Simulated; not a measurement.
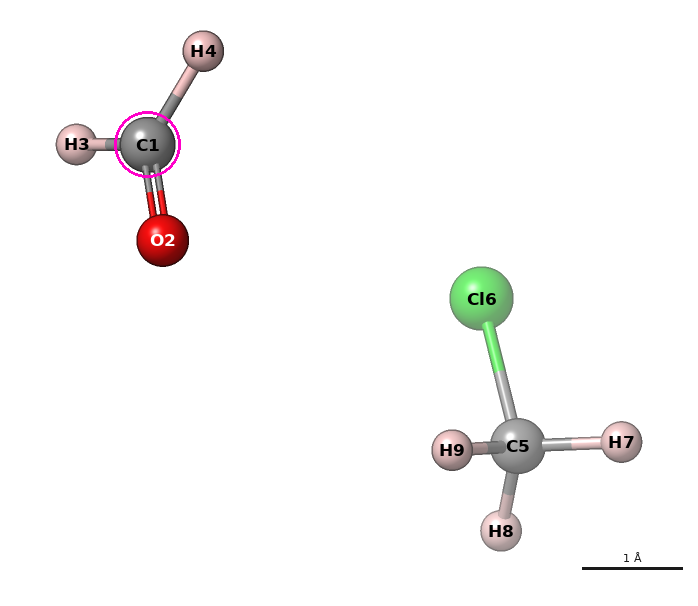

The picture comes from a calculation with the program.

Orthographic view. Atoms fade into the background with distance from the viewer. Geometry: a pair of rigid molecules at a changed separation.

Which atoms are bonded to the circled atom?

The circled atom is C1; it is bonded to O2, H3, H4.

Of C1 and H3, which is nearer the viewer?

C1; the bond to H3 points away from the viewer, so it looks shorter than its 1.11 Å.

Which atom is nearest the viewer?

O2, 1.8 Å in front of the mean position.

Timing: the PBE-D4/def2-TZVPPD run behind this (9 atoms in its input) took 0.95 s of wall time on 4 threads (processor not recorded). The program was a development build.
